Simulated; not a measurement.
# Pd/LiH/Pd, plane by plane

A film of LiH between Pd on both sides, with empty space beyond the electrodes. The atoms were relaxed with PBE.

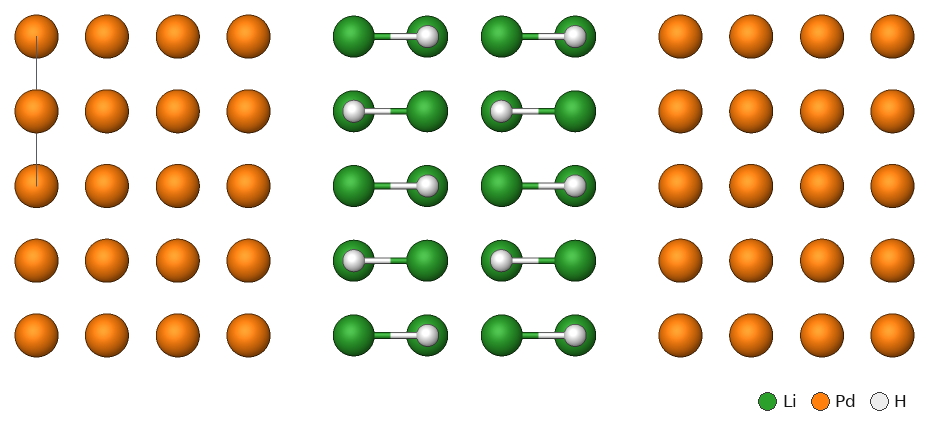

LiH has the rock-salt structure here. Left to right the picture shows four planes of Pd, four planes that hold Li and H, and four planes of Pd. From its first to its last plane the LiH film measures 5.94 Å. On both sides the electrode's nearest plane stands 2.83 Å away. To share one net in the plane, the materials are stretched (+) or compressed (−) along the interface: Pd by +1.8 %.

```
plane         atoms  distance to the next (Å)
    1          2 Pd                      1.89
    2          2 Pd                      1.90
    3          2 Pd                      1.90
    4          2 Pd                      2.83
    5  2 H and 2 Li                      1.98
    6  2 H and 2 Li                      1.99
    7  2 H and 2 Li                      1.98
    8  2 H and 2 Li                      2.83
    9          2 Pd                      1.90
   10          2 Pd                      1.90
   11          2 Pd                      1.89
   12          2 Pd
```

Cost of the run (relaxation of atoms, PBE, LiHPd2, 32 atoms, k-mesh 6×6×1, cutoff 420 eV): 3.1 s of wall time on 1 × NVIDIA GB200 (shared by up to 2 runs) with 8 threads of Arm Neoverse V2, shared host.
